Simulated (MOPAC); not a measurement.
## Geometry relaxation, with input and output: C$_{3}$H$_{9}$ClFNSn (part 1 of 4)

C$_{3}$H$_{9}$ClFNSn, computed with PM7-HH, closed shell, dispersion built in (MOPAC 23.2.5).

The atoms were displaced at random from an optimised geometry.

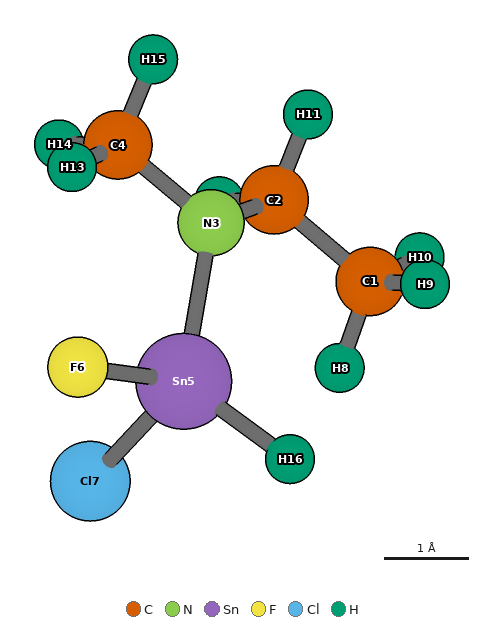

*The starting structure (ball-and-stick view, seen at a tilt; atoms are numbered from 1 in the order of the input). Sticks mark near contacts.*

Results in brief:

```csv
quantity,value
outcome,converged
total energy,−55.117860 hartree
dispersion energy,−0.002308 hartree
heat of formation,−78.27 kcal/mol
basis functions,42
largest force,0.001 eV/Å
HOMO,−8.58 eV
LUMO,0.19 eV
dipole moment,4.55 D
hardware,"1 thread of Arm Neoverse N1, 16 GiB of memory available, shared host"
wall time,3.3 s
peak memory,0.11 GiB
```

Remarks:

MOPAC's energies along a path are heats of formation.

Input file (job.mop):
```
PM7-HH DISP PRECISE CYCLES=300 GNORM=0.05 EF MULLIK AUX(PRECISION=6) THREADS=1
C3H9ClFNSn charge 0

C      0.034647    -1.874612    -0.710405
C      0.492867    -0.450193    -0.988803
N      0.458063     0.386483     0.196974
C      0.886290     1.760019    -0.072107
Sn    -1.046887     0.157842     1.482614
F     -0.827239     1.652272     2.638024
Cl    -3.127648     0.480551     0.491152
H     -1.047491    -1.918276    -0.447844
H      0.604000    -2.325380     0.103010
H      0.151664    -2.492839    -1.610784
H      1.536370    -0.469100    -1.344951
H     -0.119462    -0.016362    -1.787767
H      0.820106     2.354157     0.853460
H      0.291782     2.254772    -0.842666
H      1.954157     1.734696    -0.391591
H     -1.101800    -1.210639     2.466165
```

Launch command:
```bash
mopac job.mop
```

Log:
```
MOPAC v23.2.5
PM7-HH CALCULATION RESULTS

 *  PM7        - The PM7 Hamiltonian to be used
 *  PRECISE    - TIGHTER CRITERIA TO BE USED
 *  EF         - USE EF ROUTINE FOR MINIMUM SEARCH
 *  THREADS=1  - MULTI-THREADING NOT USED
 *  CYCLES=    - DO A MAXIMUM OF 300 STEPS
 *  GNORM      - EXIT WHEN GRADIENT NORM DROPS BELOW 0.050
 *  AUX        - OUTPUT AUXILIARY INFORMATION
 *  DISP       - PRINT DISPERSION AND HYDROGEN BOND ENERGIES
 *  MULLIK     - THE MULLIKEN ANALYSIS TO BE PERFORMED
PM7-HH DISP PRECISE CYCLES=300 GNORM=0.05 EF MULLIK AUX(PRECISION=6) THREADS=1
 C3H9ClFNSn charge 0

   ATOM   CHEMICAL          X               Y               Z
  NUMBER   SYMBOL      (ANGSTROMS)     (ANGSTROMS)     (ANGSTROMS)

     1       C          0.03464700  *  -1.87461200  *  -0.71040500  *
     2       C          0.49286700  *  -0.45019300  *  -0.98880300  *
     3       N          0.45806300  *   0.38648300  *   0.19697400  *
     4       C          0.88629000  *   1.76001900  *  -0.07210700  *
     5      Sn         -1.04688700  *   0.15784200  *   1.48261400  *
     6       F         -0.82723900  *   1.65227200  *   2.63802400  *
     7      Cl         -3.12764800  *   0.48055100  *   0.49115200  *
     8       H         -1.04749100  *  -1.91827600  *  -0.44784400  *
     9       H          0.60400000  *  -2.32538000  *   0.10301000  *
    10       H          0.15166400  *  -2.49283900  *  -1.61078400  *
    11       H          1.53637000  *  -0.46910000  *  -1.34495100  *
    12       H         -0.11946200  *  -0.01636200  *  -1.78776700  *
    13       H          0.82010600  *   2.35415700  *   0.85346000  *
    14       H          0.29178200  *   2.25477200  *  -0.84266600  *
    15       H          1.95415700  *   1.73469600  *  -0.39159100  *
    16       H         -1.10180000  *  -1.21063900  *   2.46616500  *

          CARTESIAN COORDINATES

    NO.       ATOM           X           Y           Z

     1         C          0.0346     -1.8746     -0.7104
     2         C          0.4929     -0.4502     -0.9888
     3         N          0.4581      0.3865      0.1970
     4         C          0.8863      1.7600     -0.0721
     5        Sn         -1.0469      0.1578      1.4826
     6         F         -0.8272      1.6523      2.6380
     7        Cl         -3.1276      0.4806      0.4912
     8         H         -1.0475     -1.9183     -0.4478
     9         H          0.6040     -2.3254      0.1030
    10         H          0.1517     -2.4928     -1.6108
    11         H          1.5364     -0.4691     -1.3450
    12         H         -0.1195     -0.0164     -1.7878
    13         H          0.8201      2.3542      0.8535
    14         H          0.2918      2.2548     -0.8427
    15         H          1.9542      1.7347     -0.3916
    16         H         -1.1018     -1.2106      2.4662

           Empirical Formula: C3 H9 N Sn F Cl  =    16 atoms

      MOLECULAR POINT GROUP   :   C1

      RHF CALCULATION, NO. OF DOUBLY OCCUPIED LEVELS = 22

          Geometry optimization using EF

 ALL CONVERGERS ARE NOW FORCED ON
 SHIFT=10, PULAY ON, CAMP-KING ON
 AND ITERATION COUNTER RESET

          DIAGONAL MATRIX USED AS START HESSIAN
```

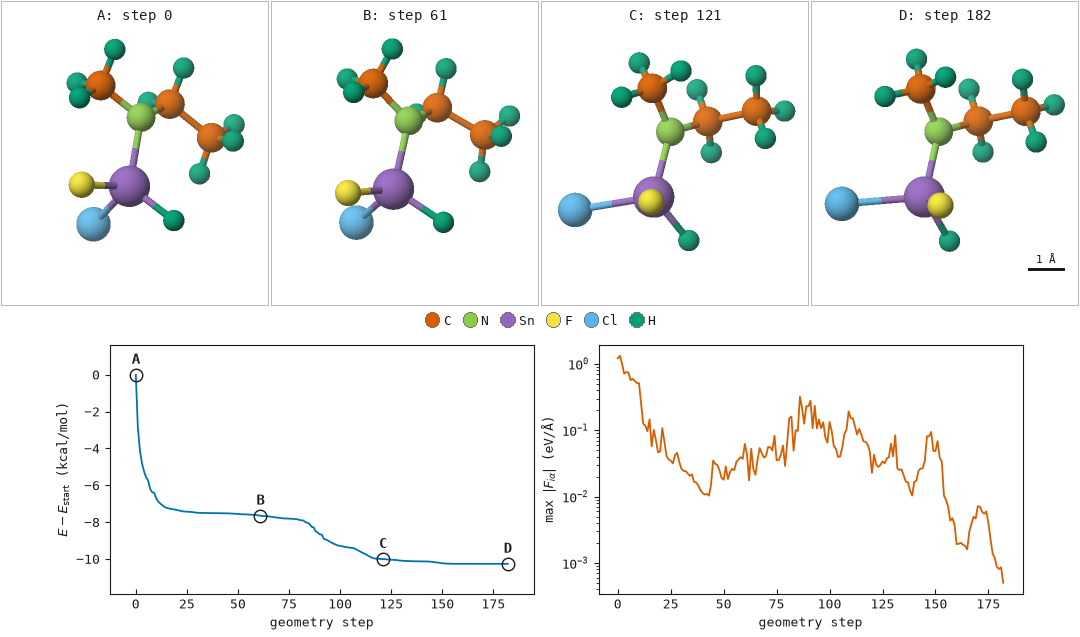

*Frames of the relaxation (ball-and-stick view, seen at a tilt) above the curves, on which the letters mark them (steps are counted from 0).*

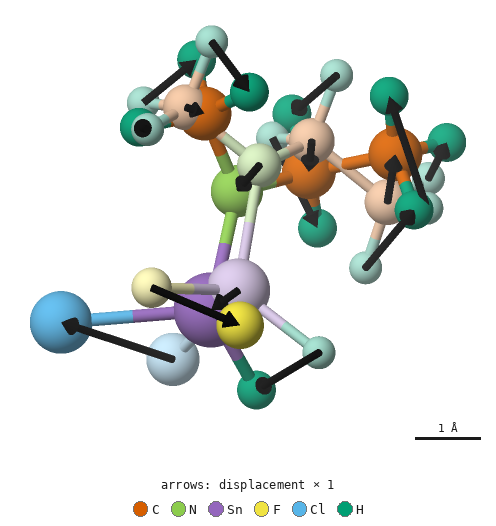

*Start (faint) and end (solid) with the displacements as black arrows, at true length (ball-and-stick view, seen at a tilt). The two geometries are laid on each other by the best rigid fit.*

The largest move after the best rigid fit is that of Cl7, 2.36 Å. Largest moves by element: Cl 2.36 Å, H 2.14 Å, F 1.52 Å, C 0.93 Å, N 0.81 Å, Sn 0.58 Å. Distances before and after: Sn5–F6 1.902 → 1.957 Å, Sn5–H16 1.686 → 1.719 Å, C4–H14 1.092 → 1.121 Å, C1–C2 1.522 → 1.545 Å. Among the angles that change: N3–Sn5–F6 102.4° → 113.6°, N3–Sn5–Cl7 112.6° → 105.6°, N3–Sn5–H16 119.6° → 112.6°. Over 182 geometry steps the energy falls by 10.3 kcal/mol. Largest force component: 1.2 eV/Å at the start, 0.00051 eV/Å at the end. (Atoms are counted from 1 in the order of the input.)

```
 CYCLE:     1 TIME:   0.852 TIME LEFT:  2.00D  GRAD.:    68.924 HEAT: -68.00986
 CYCLE:     2 TIME:   0.016 TIME LEFT:  2.00D  GRAD.:    55.739 HEAT: -70.89066
 CYCLE:     3 TIME:   0.016 TIME LEFT:  2.00D  GRAD.:    44.655 HEAT: -72.09391
 CYCLE:     4 TIME:   0.008 TIME LEFT:  2.00D  GRAD.:    33.247 HEAT: -72.81060
 CYCLE:     5 TIME:   0.016 TIME LEFT:  2.00D  GRAD.:    34.297 HEAT: -73.24098
 CYCLE:     6 TIME:   0.008 TIME LEFT:  2.00D  GRAD.:    36.658 HEAT: -73.56752
 CYCLE:     7 TIME:   0.016 TIME LEFT:  2.00D  GRAD.:    38.486 HEAT: -73.74006
 CYCLE:     8 TIME:   0.008 TIME LEFT:  2.00D  GRAD.:    29.704 HEAT: -74.19817
 CYCLE:     9 TIME:   0.008 TIME LEFT:  2.00D  GRAD.:    28.799 HEAT: -74.38354
 CYCLE:    10 TIME:   0.016 TIME LEFT:  2.00D  GRAD.:    31.400 HEAT: -74.41392
[... 163 lines of further cycles ...]
 CYCLE:   174 TIME:   0.008 TIME LEFT:  2.00D  GRAD.:     0.363 HEAT: -78.26683
 CYCLE:   175 TIME:   0.008 TIME LEFT:  2.00D  GRAD.:     0.346 HEAT: -78.26743
 CYCLE:   176 TIME:   0.008 TIME LEFT:  2.00D  GRAD.:     0.231 HEAT: -78.26757
 CYCLE:   177 TIME:   0.008 TIME LEFT:  2.00D  GRAD.:     0.124 HEAT: -78.26768
 CYCLE:   178 TIME:   0.016 TIME LEFT:  2.00D  GRAD.:     0.095 HEAT: -78.26772
 CYCLE:   179 TIME:   0.008 TIME LEFT:  2.00D  GRAD.:     0.081 HEAT: -78.26773
 CYCLE:   180 TIME:   0.008 TIME LEFT:  2.00D  GRAD.:     0.058 HEAT: -78.26775
 CYCLE:   181 TIME:   0.008 TIME LEFT:  2.00D  GRAD.:     0.054 HEAT: -78.26777
 CYCLE:   182 TIME:   0.008 TIME LEFT:  2.00D  GRAD.:     0.054 HEAT: -78.26777
 CYCLE:   183 TIME:   0.008 TIME LEFT:  2.00D  GRAD.:     0.027 HEAT: -78.26778

     GRADIENT =  0.02716 IS LESS THAN CUTOFF =  0.05000

 -------------------------------------------------------------------------------
 PM7-HH DISP PRECISE CYCLES=300 GNORM=0.05 EF MULLIK AUX(PRECISION=6) THREADS=1
 C3H9ClFNSn charge 0

     GEOMETRY OPTIMISED USING EIGENVECTOR FOLLOWING (EF).
     SCF FIELD WAS ACHIEVED

                              PM7-HH CALCULATION

          FINAL HEAT OF FORMATION =        -78.26778 KCAL/MOL =    -327.47238 KJ/MOL

          TOTAL ENERGY            =     -34586.97929 KCAL/MOL = ELECTRONIC ENERGY + CORE-CORE REPULSION
          ENERGY OF ATOMS         =      34498.42356 KCAL/MOL
                              SUM =        -88.55574 KCAL/MOL
          DISPERSION ENERGY       =         -1.44817 KCAL/MOL
          H - H CORRECTION ENERGY =         11.73613 KCAL/MOL
                              SUM =        -78.26778 KCAL/MOL = FINAL HEAT OF FORMATION

          TOTAL ENERGY            =      -1499.83338 EV
          ELECTRONIC ENERGY       =      -5430.03479 EV
          CORE-CORE REPULSION     =       3930.20142 EV
          COSMO AREA              =        175.71 SQUARE ANGSTROMS
          COSMO VOLUME            =        181.37 CUBIC ANGSTROMS

          GRADIENT NORM           =          0.02716          =       0.00679 PER ATOM
          IONIZATION POTENTIAL    =          8.581332 EV
          HOMO LUMO ENERGIES (EV) =         -8.581  0.194
          NO. OF FILLED LEVELS    =         22
          MOLECULAR WEIGHT        =        232.2522         POINT GROUP:  C1

          MOLECULAR DIMENSIONS (Angstroms)

            Atom       Atom       Distance
            H    10   Cl     7     6.78140
            H    14    H    16     5.05475
            H    11    F     6     3.75137

          SCF CALCULATIONS        =        200

          WALL-CLOCK TIME         =      2.727 SECONDS
          COMPUTATION TIME        =      2.516 SECONDS

   ATOM   CHEMICAL          X               Y               Z
  NUMBER   SYMBOL      (ANGSTROMS)     (ANGSTROMS)     (ANGSTROMS)

     1       C          1.47306818  *  -1.60219701  *  -0.38111840  *
     2       C          0.21778529  *  -0.93811522  *  -0.99019983  *
     3       N         -0.24233655  *   0.24837165  *  -0.26177890  *
     4       C          0.61482845  *   1.42146051  *  -0.50210395  *
     5      Sn         -1.48182035  *   0.16861384  *   1.31532602  *
     6       F         -0.60256193  *   0.54040510  *   3.02389350  *
     7      Cl         -2.94913565  *   1.96015137  *   1.04853920  *
     8       H          1.28976906  *  -1.89284388  *   0.67511823  *
     9       H          2.32894375  *  -0.89318589  *  -0.40946635  *
    10       H          1.73702192  *  -2.50832655  *  -0.96641937  *
    11       H          0.44794756  *  -0.64946813  *  -2.05242050  *
    12       H         -0.61659469  *  -1.68920232  *  -1.01448386  *
    13       H          0.07663286  *   2.35092393  *  -0.17892831  *
    14       H          0.82734795  *   1.51789948  *  -1.59870242  *
    15       H          1.58429975  *   1.34077448  *   0.05296655  *
    16       H         -2.36830466  *  -1.30292004  *   1.38629941  *

                             CARTESIAN COORDINATES

   1    C        1.473068179    -1.602197011    -0.381118401
   2    C        0.217785293    -0.938115220    -0.990199828
   3    N       -0.242336548     0.248371650    -0.261778902
   4    C        0.614828445     1.421460514    -0.502103953
   5   Sn       -1.481820350     0.168613838     1.315326018
   6    F       -0.602561933     0.540405100     3.023893496
   7   Cl       -2.949135651     1.960151369     1.048539198
   8    H        1.289769058    -1.892843877     0.675118231
   9    H        2.328943749    -0.893185892    -0.409466347
  10    H        1.737021920    -2.508326549    -0.966419375
  11    H        0.447947559    -0.649468128    -2.052420499
  12    H       -0.616594695    -1.689202320    -1.014483857
  13    H        0.076632861     2.350923934    -0.178928315
  14    H        0.827347946     1.517899484    -1.598702418
  15    H        1.584299749     1.340774477     0.052966550
  16    H       -2.368304660    -1.302920044     1.386299410

           Empirical Formula: C3 H9 N Sn F Cl  =    16 atoms

      MOLECULAR POINT GROUP   :   C1

                  EIGENVALUES
 -36.91661 -34.66107 -26.26770 -25.18999 -23.48694 -20.67473 -16.68203 -16.06556
 -15.10837 -14.45387 -14.15132 -13.99920 -13.81461 -13.56283 -13.29433 -12.89320
 -12.58334 -12.09128 -11.68284 -10.99909 -10.92033  -8.58133   0.19380   1.52241
   1.88804   2.97514   4.07411   4.52205   4.91643   5.39764   5.52274   5.63808
   5.74239   5.82641   5.98141   6.40207   6.68826  71.82290  72.07376  72.18041
  72.94736  72.94989

              NET ATOMIC CHARGES AND DIPOLE CONTRIBUTIONS

  ATOM NO.   TYPE          CHARGE      No. of ELECS.   s-Pop       p-Pop       d-Pop
    1          C          -0.486085        4.4861     1.06955     3.41654
    2          C          -0.016694        4.0167     1.06454     2.95215
    3          N          -0.757211        5.7572     1.61898     4.13823
    4          C          -0.203793        4.2038     1.06626     3.13753
    5         Sn           1.325446        2.6746     0.73105     1.94350
    6          F          -0.571599        7.5716     1.96616     5.60544
    7         Cl          -0.425504        7.4255     1.98839     5.43481     0.00230
    8          H           0.148070        0.8519     0.85193
    9          H           0.151315        0.8487     0.84869
   10          H           0.140439        0.8596     0.85956
   11          H           0.123729        0.8763     0.87627
   12          H           0.117966        0.8820     0.88203
   13          H           0.140442        0.8596     0.85956
   14          H           0.129814        0.8702     0.87019
   15          H           0.119827        0.8802     0.88017
   16          H           0.063837        0.9362     0.93616
 DIPOLE           X         Y         Z       TOTAL
 POINT-CHG.    -0.478    -5.021    -2.584     5.667
 HYBRID         1.665     1.229     0.365     2.102
 SUM            1.188    -3.792    -2.220     4.552

          ATOMIC ORBITAL ELECTRON POPULATIONS

     Atom    s        px        py        pz      x^2-y^2     xz        z^2       yz        xy
    1  C   1.06955   1.11403   1.14665   1.15586
    2  C   1.06454   1.00965   0.91597   1.02653
    3  N   1.61898   1.48470   1.13862   1.51491
    4  C   1.06626   1.04832   0.95165   1.13755
    5 Sn   0.73105   0.65051   0.82426   0.46873
    6  F   1.96616   1.91413   1.97547   1.71584
    7 Cl   1.98839   1.77845   1.68510   1.97127   0.00084   0.00059   0.00010   0.00040   0.00036
    8  H   0.85193
    9  H   0.84869
   10  H   0.85956
   11  H   0.87627
   12  H   0.88203
   13  H   0.85956
   14  H   0.87019
   15  H   0.88017
   16  H   0.93616

           MULLIKEN POPULATION ANALYSIS

        MULLIKEN POPULATIONS AND CHARGES

      NO.  ATOM   POPULATION      CHARGE
        1    C     4.617967     -0.617967
        2    C     4.057782     -0.057782
        3    N     5.904873     -0.904873
        4    C     4.289002     -0.289002
        5   Sn     2.661165      1.338835
        6    F     7.581467     -0.581467
        7   Cl     7.377257     -0.377257
        8    H     0.808264      0.191736
        9    H     0.804516      0.195484
       10    H     0.818800      0.181200
       11    H     0.834143      0.165857
       12    H     0.843217      0.156783
       13    H     0.830740      0.169260
       14    H     0.829542      0.170458
       15    H     0.839624      0.160376
       16    H     0.901642      0.098358

          Chemical-Potential Equalization

          Energy                    =                  NaN   kcal/mol
          Pot(1)                    =                  NaN   eV
          Dipole correction(1)      =                  NaN   au

 *                    *
 * JOB ENDED NORMALLY *
 *                    *

 TOTAL JOB TIME:             2.73 SECONDS

 == MOPAC DONE ==
```

Trajectory as extended XYZ (Å, eV, eV/Å), 50 of the 183 frames kept, from step=0 to step=182:
```
16
Properties=species:S:1:pos:R:3:forces:R:3 step=0 energy=-2.94919
C     0.0346   -1.8746   -0.7104   -0.5947  -0.3612  -0.0221
C     0.4929   -0.4502   -0.9888    0.3905  -0.0773  -0.5297
N     0.4581    0.3865    0.1970   -0.1361  -0.1273   0.5344
C     0.8863    1.7600   -0.0721    0.5075  -0.0823  -0.1425
Sn   -1.0469    0.1578    1.4826   -0.7864  -0.1662   0.3125
F    -0.8272    1.6523    2.6380   -0.0142   1.2082   1.0062
Cl   -3.1276    0.4806    0.4912   -0.0967  -0.0355  -0.1306
H    -1.0475   -1.9183   -0.4478   -0.2243  -0.0057  -0.0734
H     0.6040   -2.3254    0.1030    0.5156  -0.2614   0.4451
H     0.1517   -2.4928   -1.6108    0.1820  -0.2178  -0.4391
H     1.5364   -0.4691   -1.3450    0.7482  -0.1332  -0.2407
H    -0.1195   -0.0164   -1.7878   -0.5374   0.2555  -0.7211
H     0.8201    2.3542    0.8535    0.1451   0.3943   0.5141
H     0.2918    2.2548   -0.8427   -0.4226   0.3148  -0.6394
H     1.9542    1.7347   -0.3916    0.3059   0.0143  -0.0838
H    -1.1018   -1.2106    2.4662    0.0177  -0.7191   0.2102
16
Properties=species:S:1:pos:R:3:forces:R:3 step=4 energy=-3.17603
C     0.0312   -1.8953   -0.7509   -0.2118  -0.0094   0.0541
C     0.5017   -0.4626   -1.0266    0.1569   0.3027  -0.2928
N     0.4514    0.3729    0.1953   -0.0597  -0.0098  -0.4441
C     0.8974    1.7539   -0.1089    0.1829  -0.1600   0.7532
Sn   -1.0629    0.1766    1.5355   -0.0654   0.1639   0.5020
F    -0.8296    1.7085    2.7302   -0.1710  -0.0189   0.0660
Cl   -3.1172    0.4562    0.4419    0.1338  -0.0395   0.0701
H    -1.0571   -1.9246   -0.4878    0.0844  -0.0389  -0.1125
H     0.6248   -2.3340    0.0736    0.1441  -0.1185   0.1316
H     0.1657   -2.5169   -1.6539    0.0833  -0.0861  -0.2180
H     1.5799   -0.4884   -1.3914   -0.3259   0.0180   0.2163
H    -0.1351   -0.0139   -1.8524    0.1570  -0.1037   0.2115
H     0.8372    2.3665    0.8410    0.1336  -0.0311  -0.1129
H     0.2863    2.2559   -0.8692   -0.2277   0.0952  -0.4811
H     1.9757    1.7340   -0.4102   -0.0242  -0.1118  -0.1138
H    -1.0980   -1.2847    2.4685    0.0097   0.1478  -0.2296
```
